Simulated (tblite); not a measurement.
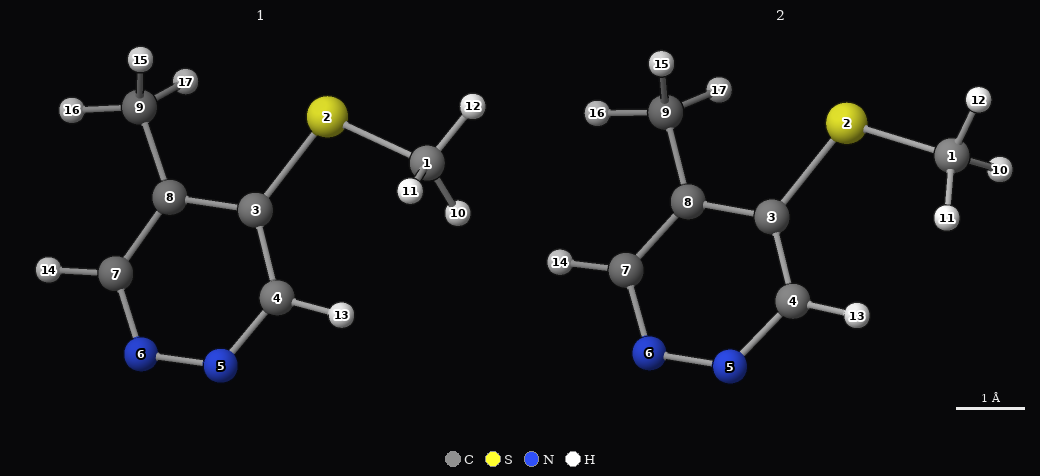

Two geometries of C6H8N2S, drawn at one scale. One is the start of a relaxation, the other its converged end. The picture is a ball-and-stick view, seen at a tilt.

The calculation used GFN2-xTB geometry optimisation, gas phase in tblite 0.8.0. 

> Which geometry has the lower energy?

Structure 1 is the relaxed one. The largest move after the best rigid fit is that of H10, 0.76 Å. By element the largest moves are H 0.76 Å, N 0.19 Å, C 0.15 Å, S 0.11 Å. Near-neighbour distances that change, for instance: N6–C7 1.366 → 1.319 Å, N5–N6 1.335 → 1.296 Å, C4–N5 1.349 → 1.315 Å, C3–C4 1.367 → 1.398 Å. Bond angles that change, for instance: C1–S2–C3 110.2° → 103.5°, N6–C7–C8 117.9° → 123.8°, N5–C4–H13 120.1° → 114.7°. Among other motions, torsion angles change about C1–S2 by about 35°. Over 71 geometry steps the energy falls by 48.7 kJ/mol.

The GFN2-xTB geometry optimisation behind this (17 atoms in its input) took 0.4 s of wall time on one thread of Arm Neoverse V2, with a peak memory of 0.18 GiB. The host was shared with other jobs, which can slow a run.
